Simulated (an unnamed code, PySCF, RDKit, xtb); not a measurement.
# Which structure has the formula C3H3F?, part 2 of 2

Given the formula C3H3F and nothing else, which arrangement of the atoms is the most stable in the gas at 298.15 K, and what are its properties?

xtb, the unnamed code and PySCF; isolated molecules. Earlier steps stand in the parts before.

## 11. Free energies and the winner

Energies in kcal/mol from c598a; G adds the thermal terms to the CCSD(T)/def2-TZVP energy. The columns left of the relaxed level are at the tight-binding geometries.

| label | SMILES | spin | GFN2-xTB | HF/STO-3G | r2SCAN-D4/def2-SVP | r2SCAN-D4/def2-SVP, relaxed | HF/def2-TZVP | MP2/def2-TZVP | CCSD(T)/def2-TZVP | G | share at equilibrium | T1 |
| --- | --- | --- | --- | --- | --- | --- | --- | --- | --- | --- | --- | --- |
| c598a | C#CCF | singlet | 0.0 | 0.0 | 0.0 | 0.0 | 0.0 | 0.0 | 0.0 | 0.0 | 53.9 % | 0.012 |
| c964a | C=C=CF | singlet | 1.7 | 8.3 | -5.4 | -5.2 | 2.1 | 4.2 | 0.4 | 0.1 | 46.1 % | 0.013 |
| c754a | FC1C=C1 | singlet | 13.0 | 17.4 | 3.7 | 3.8 | 13.4 | 10.8 | 11.0 | 11.4 | < 0.1 % | 0.011 |

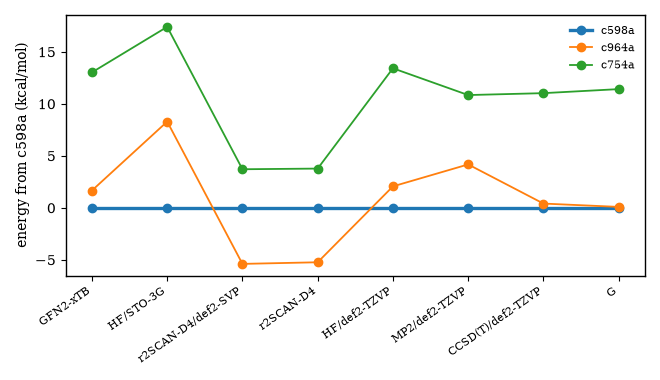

The finalists at each level, measured from c598a.

Lowest found: c598a, `C#CCF`, a singlet of point group Cs. Bond lengths: C1–C2 1.214 Å, C2–C3 1.457 Å, C3–F4 1.381 Å, C1–H5 1.075 Å, C3–H6 1.105 Å, C3–H7 1.105 Å. Angles: C1–C2–C3 179.6°, C2–C3–F4 111.8°, C2–C1–H5 179.8°, C2–C3–H6 109.9°, C2–C3–H7 109.9°, F4–C3–H6 108.5°, F4–C3–H7 108.5°, H6–C3–H7 108.0°.

```xyz
7

C    -2.2633    1.6742   -2.8272
C    -1.4879    1.6176   -1.8951
C    -0.5621    1.5583   -0.7718
F     0.3397    0.5214   -0.9058
H    -2.9485    1.7219   -3.6537
H    -1.1216    1.4176    0.1710
H     0.0013    2.5063   -0.6972
```

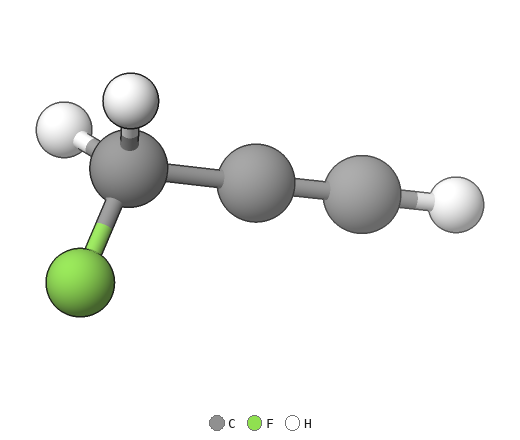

The lowest structure found, seen from a chosen angle (carbon grey, fluorine green, hydrogen white).

## 12. Density, orbitals and dipole (PBE0/def2-TZVPD)

Input file input.yaml:

```yaml
basis:
  gaussian:
    orbitals: def2-TZVPD
crystal:
  periodic: [false, false, false]
  atoms:
    - {symbol: C, position_ang: [-2.263315, 1.674155, -2.827213]}
    - {symbol: C, position_ang: [-1.487947, 1.617594, -1.895129]}
    - {symbol: C, position_ang: [-0.562096, 1.558323, -0.771815]}
    - {symbol: F, position_ang: [0.339665, 0.521413, -0.905800]}
    - {symbol: H, position_ang: [-2.948529, 1.721934, -3.653725]}
    - {symbol: H, position_ang: [-1.121590, 1.417553, 0.170965]}
    - {symbol: H, position_ang: [0.001346, 2.506291, -0.697166]}
output: {forces: true, orbitals: {seedname: orbitals}}
hamiltonian:
  xc: pbe0
```

The run is started by

```bash
dft run input.yaml --threads 1 --pin off --max-ram 2610MiB --events-out events.jsonl --progress --plain --runs-dir runs
```

Output (excerpt; [...] marks lines left out):

```text
Warning: RAYON_NUM_THREADS=1 ignored (pool sized by the plan → 1); use --threads N
Functional definition: PBE0
  name "PBE0"
[...]
872 factors; their error is unknown
[...]
mean field -5870.22944027 eV, -215.7269529454 hartree, gradient 2.5e-5 eV, S^2 0.000000; 0 other end points of the search recorded, 0 dependent functions left out
[...]
reference -5870.22947367 eV, -215.7269541731 hartree; 15, 15 occupied and 163, 163 virtual orbitals, 872 factors
[...]
Atom 2 at    -0.562096     1.558323    -0.771815 Å, force    -0.167366     0.322423     0.187656 eV/Å
Atom 3 at     0.339665     0.521413    -0.905800 Å, force    -0.077218     0.088366     0.011025 eV/Å
Atom 4 at    -2.948529     1.721934    -3.653725 Å, force     0.239374    -0.015416     0.290392 eV/Å
Atom 5 at    -1.121590     1.417553     0.170965 Å, force     0.203401    -0.019532    -0.287929 eV/Å
Atom 6 at     0.001346     2.506291    -0.697166 Å, force    -0.117388    -0.330538    -0.039824 eV/Å
Dipole moment:    -0.226694     0.275228     0.051924 e Å
```

It took 14 s on 1 thread of AMD EPYC (Zen 3), shared host.

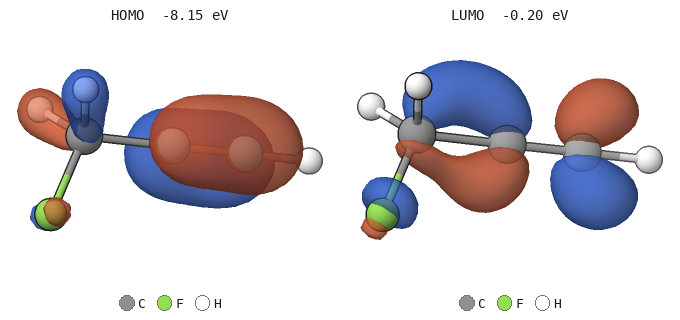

Frontier orbitals of this run, surfaces at ±0.2 Å^-3/2.

## 13. Frequencies after a tight-binding relaxation (GFN2-xTB)

Input file start.xyz:

```xyz
7
c598a
C     -2.263315     1.674155    -2.827213
C     -1.487947     1.617594    -1.895129
C     -0.562096     1.558323    -0.771815
F      0.339665     0.521413    -0.905800
H     -2.948529     1.721934    -3.653725
H     -1.121590     1.417553     0.170965
H      0.001346     2.506291    -0.697166
```

The run is started by

```bash
xtb start.xyz --gfn 2 --ohess tight
```

Output (excerpt; [...] marks lines left out):

```text
[...]
         ::                     SUMMARY                     ::
         :::::::::::::::::::::::::::::::::::::::::::::::::::::
         :: total energy             -12.599888203778 Eh    ::
         :: gradient norm              0.000213082890 Eh/a0 ::
         :: HOMO-LUMO gap              6.594175036502 eV    ::
         ::.................................................::
         :: SCC energy               -12.799058137311 Eh    ::
         :: -> isotropic ES            0.015764922482 Eh    ::
         :: -> anisotropic ES         -0.000988073889 Eh    ::
         :: -> anisotropic XC          0.005116544889 Eh    ::
         :: -> dispersion             -0.002422286700 Eh    ::
         :: repulsion energy           0.199169933533 Eh    ::
         :: add. restraining           0.000000000000 Eh    ::
         :: total charge               0.000000000000 e     ::
         :::::::::::::::::::::::::::::::::::::::::::::::::::::
[...]
          | TOTAL ENERGY              -12.599888203778 Eh   |
          | TOTAL ENTHALPY            -12.547370804886 Eh   |
          | TOTAL FREE ENERGY         -12.579306521848 Eh   |
          | GRADIENT NORM               0.000213110750 Eh/α |
[...]
```

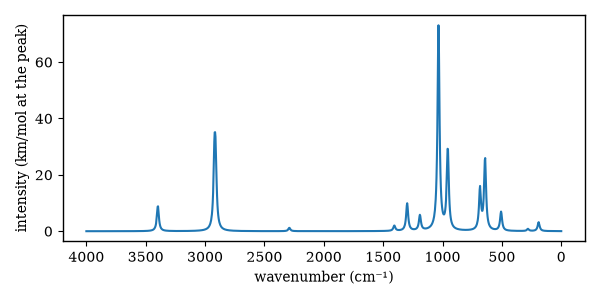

Harmonic infrared spectrum, unscaled, lines broadened by 10 cm⁻¹.

## 14. Electronic excitations (TD-PBE0/def2-SVPD)

An in-house driver calls PySCF's response routines at TD-PBE0/def2-SVPD; it has no typed input.

Output:

```text
coarse grid: 6208 points
cycle   1  E = -215.4150394408  dE =  3.700e-01  |g| = 4.585e-01  |ddm| = 5.508e+00
cycle   2  E = -215.3889337513  dE =  2.611e-02  |g| = 6.183e-01  |ddm| = 1.662e+00
cycle   3  E = -215.4554284907  dE = -6.649e-02  |g| = 9.001e-02  |ddm| = 5.866e-01
cycle   4  E = -215.4566700309  dE = -1.242e-03  |g| = 5.091e-02  |ddm| = 1.398e-01
cycle   5  E = -215.4572599927  dE = -5.900e-04  |g| = 1.563e-02  |ddm| = 7.318e-02
cycle   6  E = -215.4573186128  dE = -5.862e-05  |g| = 2.646e-03  |ddm| = 2.185e-02
cycle   7  E = -215.4573203887  dE = -1.776e-06  |g| = 4.984e-04  |ddm| = 5.861e-03
final grid: 61344 points
cycle   8  E = -215.4893083455  dE = -1.489e-05  |g| = 4.970e-03  |ddm| = 6.453e-02
cycle   9  E = -215.4893054698  dE =  2.876e-06  |g| = 6.647e-03  |ddm| = 1.281e-02
cycle  10  E = -215.4893136640  dE = -8.194e-06  |g| = 9.769e-04  |ddm| = 5.707e-03
cycle  11  E = -215.4893138507  dE = -1.867e-07  |g| = 3.389e-04  |ddm| = 1.470e-03
cycle  12  E = -215.4893138771  dE = -2.643e-08  |g| = 1.152e-04  |ddm| = 4.320e-04
cycle  13  E = -215.4893138802  dE = -3.114e-09  |g| = 9.573e-06  |ddm| = 1.615e-04
cycle  14  E = -215.4893138802  dE = -1.859e-11  |g| = 3.940e-06  |ddm| = 2.342e-05
converged SCF energy = -215.4893138802

Static polarisability (au): isotropic 36.426, principal 28.239 29.673 51.365

Singlet excitations
state   eV       nm        f      main configurations
  1   6.0101    206.3   0.00014   H->L 0.95
  2   6.6882    185.4   0.00521   H-1->L 0.56, H->L+1 0.41
  3   7.0770    175.2   0.00013   H-1->L+1 0.97
  4   7.7348    160.3   0.01679   H->L+2 0.97
  5   8.1175    152.7   0.06868   H-1->L+2 0.92
  6   8.5482    145.0   0.01807   H->L+3 0.96
  7   8.7987    140.9   0.00100   H-2->L 0.93
  8   8.8930    139.4   0.09703   H-1->L+3 0.85

Triplet excitations (Tamm-Dancoff, eV): 5.0667 5.4166 5.6875
```

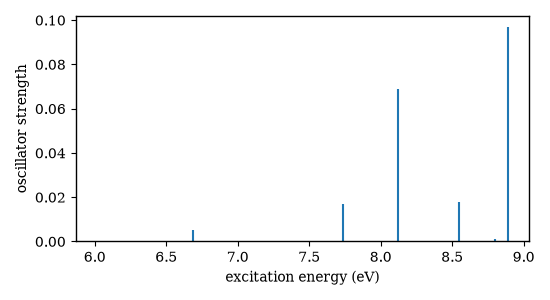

Vertical excitations as sticks.

The roots found:

| excited state | energy (eV) | strength |
| --- | --- | --- |
| 1 | 6.010 | 0.0001 |
| 2 | 6.688 | 0.0052 |
| 3 | 7.077 | 0.0001 |
| 4 | 7.735 | 0.0168 |
| 5 | 8.117 | 0.0687 |
| 6 | 8.548 | 0.0181 |
| 7 | 8.799 | 0.0010 |
| 8 | 8.893 | 0.0970 |

## 15. NMR shieldings (GIAO PBE0/pcSseg-1)

An in-house driver calls PySCF's response routines at GIAO PBE0/pcSseg-1; it has no typed input.

Output:

```text
coarse grid: 6208 points
cycle   1  E = -215.5378474689  dE =  4.032e-01  |g| = 5.040e-01  |ddm| = 2.469e+00
cycle   2  E = -215.5118449190  dE =  2.600e-02  |g| = 6.703e-01  |ddm| = 9.351e-01
cycle   3  E = -215.5830782221  dE = -7.123e-02  |g| = 9.310e-02  |ddm| = 4.894e-01
cycle   4  E = -215.5843160162  dE = -1.238e-03  |g| = 5.746e-02  |ddm| = 9.519e-02
cycle   5  E = -215.5850739401  dE = -7.579e-04  |g| = 1.495e-02  |ddm| = 4.093e-02
cycle   6  E = -215.5851249811  dE = -5.104e-05  |g| = 2.493e-03  |ddm| = 1.347e-02
cycle   7  E = -215.5851264735  dE = -1.492e-06  |g| = 5.595e-04  |ddm| = 2.156e-03
final grid: 61344 points
cycle   8  E = -215.6170069094  dE = -1.835e-05  |g| = 4.965e-03  |ddm| = 2.570e-02
cycle   9  E = -215.6170046287  dE =  2.281e-06  |g| = 6.508e-03  |ddm| = 8.372e-03
cycle  10  E = -215.6170121340  dE = -7.505e-06  |g| = 9.819e-04  |ddm| = 4.173e-03
cycle  11  E = -215.6170123015  dE = -1.676e-07  |g| = 3.959e-04  |ddm| = 8.696e-04
cycle  12  E = -215.6170123374  dE = -3.584e-08  |g| = 1.291e-04  |ddm| = 3.236e-04
cycle  13  E = -215.6170123411  dE = -3.672e-09  |g| = 8.319e-06  |ddm| = 8.704e-05
cycle  14  E = -215.6170123411  dE = -1.251e-11  |g| = 2.955e-06  |ddm| = 1.071e-05
converged SCF energy = -215.6170123411

GIAO shielding tensors (ppm)
atom      isotropic    diamagn.    paramagn.     s11        s22        s33       span
  0 C       98.722     254.645    -155.923     28.529     38.045    229.591    201.062
  1 C      102.764     263.530    -160.766      3.762      5.244    299.286    295.524
  2 C      112.365     237.370    -125.005     83.238     85.738    168.119     84.882
  3 F      419.273     478.642     -59.369    383.835    410.712    463.272     79.437
  4 H       28.637      31.110      -2.473     24.325     24.453     37.132     12.806
  5 H       26.231      26.842      -0.611     21.899     26.573     30.222      8.323
  6 H       26.231      24.232       1.999     21.899     26.573     30.221      8.323
```

Isotropic shieldings, averaged over atoms that the bond graph makes equivalent (absolute, not shifts):

| atoms | shielding (ppm) |
| --- | --- |
| C1 | 98.7 |
| C2 | 102.8 |
| C3 | 112.4 |
| F4 | 419.3 |
| H5 | 28.64 |
| H6, H7 | 26.23 |

## 16. The cation at the same geometry (PBE0/def2-TZVPD)

Input file input.yaml:

```yaml
crystal:
  periodic: [false, false, false]
  atoms:
    - symbol: C
      position_ang: [-2.263315, 1.674155, -2.827213]
    - symbol: C
      position_ang: [-1.487947, 1.617594, -1.895129]
    - symbol: C
      position_ang: [-0.562096, 1.558323, -0.771815]
    - symbol: F
      position_ang: [0.339665, 0.521413, -0.905800]
    - symbol: H
      position_ang: [-2.948529, 1.721934, -3.653725]
    - symbol: H
      position_ang: [-1.121590, 1.417553, 0.170965]
    - symbol: H
      position_ang: [0.001346, 2.506291, -0.697166]
basis:
  gaussian:
    orbitals: def2-TZVPD
total_charge: 1
magnetization:
  spin_polarized: true
  initial_magnetization: 1
hamiltonian:
  xc: {name: PBE0}
```

The run is started by

```bash
dft run input.yaml --threads 1 --pin off --max-ram 2610MiB --events-out events.jsonl --progress --plain --runs-dir runs
```

Output (excerpt; [...] marks lines left out):

```text
Warning: RAYON_NUM_THREADS=1 ignored (pool sized by the plan → 1); use --threads N
Functional definition: PBE0
  name "PBE0"
[...]
872 factors; their error is unknown
[...]
mean field -5859.61829578 eV, -215.3370005781 hartree, gradient 2.3e-5 eV, S^2 0.753558; 2 other end points of the search recorded, 0 dependent functions left out
reference -5859.61832691 eV, -215.3370017219 hartree; 15, 14 occupied and 163, 164 virtual orbitals, 872 factors
Total energy: -5859.61832691 eV, -215.3370017219 hartree
```

Run time: 47 s. Hardware: 1 thread of AMD EPYC (Zen 3), shared host; peak memory 0.48 GiB.

Difference from the parent: 10.61 eV.

## 17. The anion at the same geometry (PBE0/def2-TZVPD)

Input file input.yaml:

```yaml
crystal:
  periodic: [false, false, false]
  atoms:
    - {symbol: C, position_ang: [-2.263315, 1.674155, -2.827213]}
    - {symbol: C, position_ang: [-1.487947, 1.617594, -1.895129]}
    - {symbol: C, position_ang: [-0.562096, 1.558323, -0.771815]}
    - {symbol: F, position_ang: [0.339665, 0.521413, -0.905800]}
    - {symbol: H, position_ang: [-2.948529, 1.721934, -3.653725]}
    - {symbol: H, position_ang: [-1.121590, 1.417553, 0.170965]}
    - {symbol: H, position_ang: [0.001346, 2.506291, -0.697166]}
basis:
  gaussian: {orbitals: def2-TZVPD}
magnetization: {spin_polarized: true, initial_magnetization: 1}
hamiltonian: {xc: {name: PBE0}}
total_charge: -1
scf: {lower_state_search: off}
```

The run is started by

```bash
dft run input.yaml --threads 1 --pin off --max-ram 2610MiB --events-out events.jsonl --progress --plain --runs-dir runs
```

Output (excerpt; [...] marks lines left out):

```text
Warning: RAYON_NUM_THREADS=1 ignored (pool sized by the plan → 1); use --threads N
Functional definition: PBE0
  name "PBE0"
[...]
872 factors; their error is unknown
[...]
a density is far from that of the atoms, so the factors are made again for it
1241 factors; integrals over basis functions are off by at most 7.8e-4 eV
mean field -5869.02545690 eV, -215.6827073726 hartree, gradient 1.9e-6 eV, S^2 0.750604; 0 other end points of the search recorded, 0 dependent functions left out
reference -5869.02548541 eV, -215.6827084204 hartree; 16, 15 occupied and 162, 163 virtual orbitals, 1241 factors
Total energy: -5869.02548541 eV, -215.6827084204 hartree
Checks for a lower state left out: stability, starts, cluster_reference, orbital_swaps, neighbouring_geometries, increment
```

It took 41 s on 1 thread of AMD EPYC (Zen 3), shared host; peak memory 0.41 GiB.

Parent less the species with the added electron: -1.20 eV. The extra electron isn't bound at this geometry, so the number measures the basis, not the molecule.

## 18. The triplet at the same geometry (PBE0/def2-TZVPD)

Input file input.yaml:

```yaml
crystal:
  periodic: [false, false, false]
  atoms:
    - symbol: C
      position_ang: [-2.263315, 1.674155, -2.827213]
    - symbol: C
      position_ang: [-1.487947, 1.617594, -1.895129]
    - symbol: C
      position_ang: [-0.562096, 1.558323, -0.771815]
    - symbol: F
      position_ang: [0.339665, 0.521413, -0.905800]
    - symbol: H
      position_ang: [-2.948529, 1.721934, -3.653725]
    - symbol: H
      position_ang: [-1.121590, 1.417553, 0.170965]
    - symbol: H
      position_ang: [0.001346, 2.506291, -0.697166]
basis:
  gaussian:
    orbitals: def2-TZVPD
magnetization:
  spin_polarized: true
  initial_magnetization: 2
hamiltonian:
  xc: pbe0
```

The run is started by

```bash
dft run input.yaml --threads 1 --pin off --max-ram 2610MiB --events-out events.jsonl --progress --plain --runs-dir runs
```

Output (excerpt; [...] marks lines left out):

```text
Warning: RAYON_NUM_THREADS=1 ignored (pool sized by the plan → 1); use --threads N
Functional definition: PBE0
  name "PBE0"
[...]
872 factors; their error is unknown
[...]
mean field -5865.07246324 eV, -215.5374375353 hartree, gradient 6.1e-6 eV, S^2 2.007760; 2 other end points of the search recorded, 0 dependent functions left out
reference -5865.07250192 eV, -215.5374389565 hartree; 16, 14 occupied and 162, 164 virtual orbitals, 872 factors
Total energy: -5865.07250192 eV, -215.5374389565 hartree
```

It took 2.4 min on 1 thread of AMD EPYC (Zen 3), shared host; peak memory 0.48 GiB.

It lies 5.16 eV above the singlet.

## 19. Stability of the closed-shell solution (PBE0/def2-SVP)

Input file job.py:

```python
# C#CCF
from pyscf import gto, dft

mol = gto.Mole()
mol.atom = [
    ('C', (-2.263315, 1.674155, -2.827213)),
    ('C', (-1.487947, 1.617594, -1.895129)),
    ('C', (-0.562096, 1.558323, -0.771815)),
    ('F', (0.339665, 0.521413, -0.905800)),
    ('H', (-2.948529, 1.721934, -3.653725)),
    ('H', (-1.121590, 1.417553, 0.170965)),
    ('H', (0.001346, 2.506291, -0.697166)),
]
mol.charge = 0
mol.basis = 'def2-svp'
mol.verbose = 3
mol.max_memory = 1860
mol.build()

calc0 = dft.RKS(mol)
calc0.xc = 'pbe0'
calc0 = calc0.density_fit(auxbasis='def2-universal-jkfit')
calc0.grids.level = 3
calc0.max_cycle = 100
calc0.kernel()
if not calc0.converged:
    calc0 = calc0.newton().run(calc0.mo_coeff, calc0.mo_occ)

e_final = calc0.e_tot
print('E(%s) = %.9f' % ('PBE0', e_final))
mo_i, mo_e, stable_i, stable_e = calc0.stability(internal=True, external=True, return_status=True)
print('stable: internal', stable_i, 'external', stable_e)
```

The run is started by

```bash
OMP_NUM_THREADS=1 python job.py
```

Output:

```text
converged SCF energy = -215.473892360339
E(PBE0) = -215.473892360
<class 'pyscf.df.df_jk.DFRKS'> wavefunction is stable in the internal stability analysis
<class 'pyscf.df.df_jk.DFRKS'> wavefunction is stable in the real -> complex stability analysis
<class 'pyscf.df.df_jk.DFRKS'> wavefunction is stable in the RHF/RKS -> UHF/UKS stability analysis
stable: internal True external True
```

## 20. Outcome

This closing draws on all 2 parts.

| quantity | value |
| --- | --- |
| lowest structure found | C#CCF, singlet, Cs |
| next finalist | C=C=CF, singlet, 0.1 kcal/mol higher in G |
| share at equilibrium, among the finalists | 53.9 % |
| funnel | 22 starts, 19 minima at GFN2-xTB, 9 screening runs, 5 relaxed, 3 ranked |
| harmonic wavenumbers, lowest and highest (r2SCAN-D4/def2-SVP) | 207 and 3473 cm⁻¹ |
| rotational constants, same geometry | 1.197, 0.1524, 0.1388 cm⁻¹ |
| dipole moment (PBE0/def2-TZVPD) | 1.73 D |
| HOMO energy (PBE0/def2-TZVPD) | -8.15 eV |
| LUMO energy (PBE0/def2-TZVPD) | -0.20 eV |
| HOMO–LUMO gap (PBE0/def2-TZVPD) | 7.96 eV |
| lowest excitation (TD-PBE0/def2-SVPD) | 6.01 eV (f = 0.000) |
| strongest of the states computed, same level | 8.89 eV (f = 0.097) |
| lowest triplet excitation, same level, Tamm-Dancoff | 5.07 eV |
| vertical ionisation energy | 10.61 eV |
| vertical electron affinity | -1.20 eV (unbound: the value depends on the basis) |
| vertical triplet less singlet | +5.16 eV |

**Reading.** `C#CCF` comes out lowest. Its margin of 0.1 kcal/mol is inside the likely error of CCSD(T)/def2-TZVP with harmonic terms (about 2 kcal/mol), so the order of the first two is not settled. HF/def2-TZVP and MP2/def2-TZVP already put its bonding pattern lowest among the structures in one piece; GFN2-xTB and HF/STO-3G favour the singlet CC#CF (c953a, not a finalist); r2SCAN-D4/def2-SVP and r2SCAN-D4/def2-SVP, relaxed favour the singlet C=C=CF. Lowest found is not proven lowest: the search is finite, and each finalist counts with one conformer. Patterns outside the rules of the enumeration were met only by chance. The lowest isomer need not be the one that is made and kept in a bottle, which depends on barriers.
